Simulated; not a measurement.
# C2H8AlClN2: what the fields show

Input file:

```
crystal:
  periodic: [false, false, false]
  atoms:
    - { symbol: Al, position_ang: [-0.024742, -0.894937, -1.197576] }
    - { symbol: "N", position_ang: [0.849395, -2.087414, 1.643261] }
    - { symbol: "N", position_ang: [-0.15129, 0.814009, -0.892907] }
    - { symbol: C, position_ang: [0.007453, 2.232497, -0.944162] }
    - { symbol: C, position_ang: [-1.031516, 0.116868, 0.143786] }
    - { symbol: H, position_ang: [0.068777, -1.451581, 1.562277] }
    - { symbol: Cl, position_ang: [0.662974, -2.39558, -2.592605] }
    - { symbol: H, position_ang: [1.636215, -1.755649, 2.163109] }
    - { symbol: H, position_ang: [0.620264, -3.049396, 1.785731] }
    - { symbol: H, position_ang: [0.443921, 2.624693, -0.022594] }
    - { symbol: H, position_ang: [0.662855, 2.501866, -1.76742] }
    - { symbol: H, position_ang: [-0.948784, 2.738683, -1.098205] }
    - { symbol: H, position_ang: [-2.09093, 0.334736, 0.046817] }
    - { symbol: H, position_ang: [-0.704691, 0.271304, 1.170387] }
basis:
  gaussian: { orbitals: "6-31G" }
hamiltonian:
  xc: { name: BHLYP }
relax:
  f_tol: 0.03
  max_steps: 50
output:
  orbitals: {}
```

Launched as:

```sh
dft run input.yaml --threads 2 --pin off --max-ram 3072MiB --backend cpu --events-out ev --progress --plain --runs-dir out
```

The fields are those of the relaxed geometry.

Computed with RKS BHLYP/6-31G.

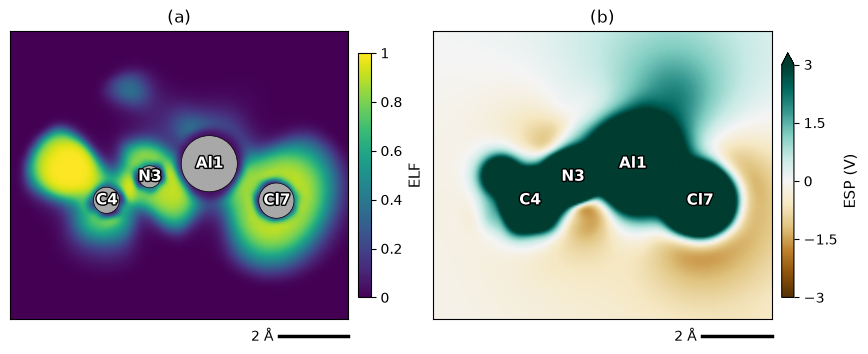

Figure 1. (a) ELF; (b) electrostatic potential on the plane of atoms N3, Al1 and Cl7. Grey discs cover the atomic cores in the ELF map.

What does the map show?

The plane passes through Al, N, C and Cl nuclei.
C–N (1.43 Å): the ELF peaks at about 0.95 between the atoms; localised, covalent bonding.
Al–N (1.76 Å): the ELF peaks at about 0.90 in the valence shell of N, 0.6 Å from its nucleus, and is about 0.25 at the midpoint.
Al–Cl (2.21 Å): the ELF peaks at about 0.85 in the valence shell of Cl, 0.9 Å from its nucleus, and is about 0.80 at the midpoint.
The ELF also peaks beside Cl7, away from the bonds: lone-pair regions.
In this plane, outside the dense part of the molecule, the potential is most negative (−1.5 V) near Cl7.

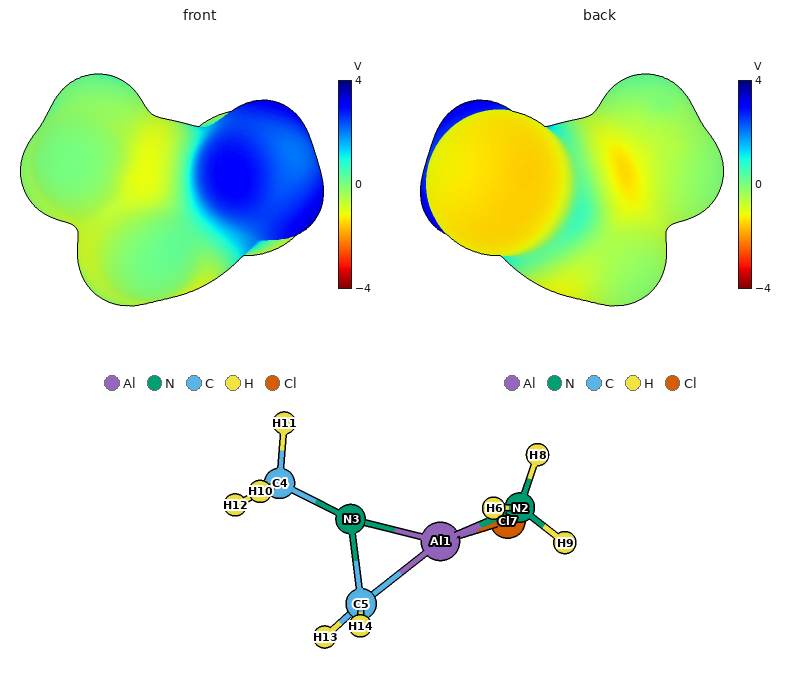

Figure 2. The electrostatic potential painted on the density surface at 0.002 e/bohr³, seen from the front and from behind; the colour scale runs from red (negative) to blue (positive). The bare structure is drawn below in the same view.

Describe the electrostatic potential map.

The most negative region (about −1.5 V) lies over Cl7, the most positive (about +3.3 V) over H8 and H9.

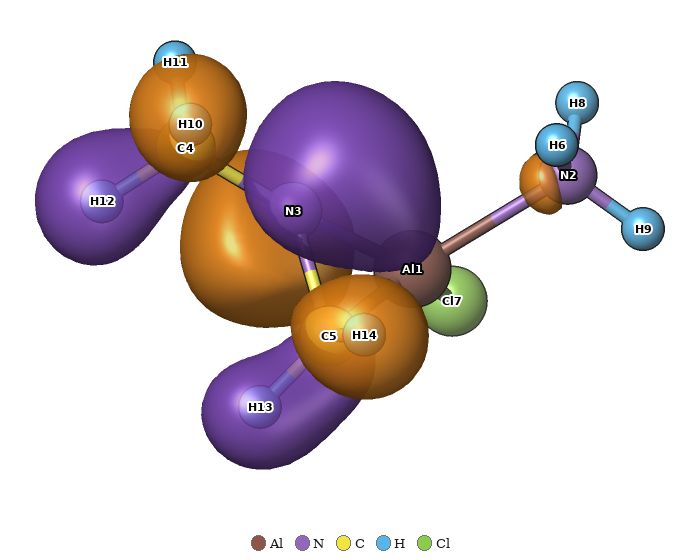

Figure 3. The HOMO at ±0.1 Å⁻³ᐟ² (orange and purple are the two phases), seen at a tilt.

What is the character of this orbital?

It lies mainly on N3 (about 55 %), C5 (about 10 %) and C4 (about 10 %). Its energy is −6.32 eV.

The BHLYP/6-31G relaxation behind this (14 atoms in its input) took 91 s of wall time on 2 threads of Arm Neoverse V1, with a peak memory of 0.2 GiB. The host was shared, so the time is rough. The program was a development build.
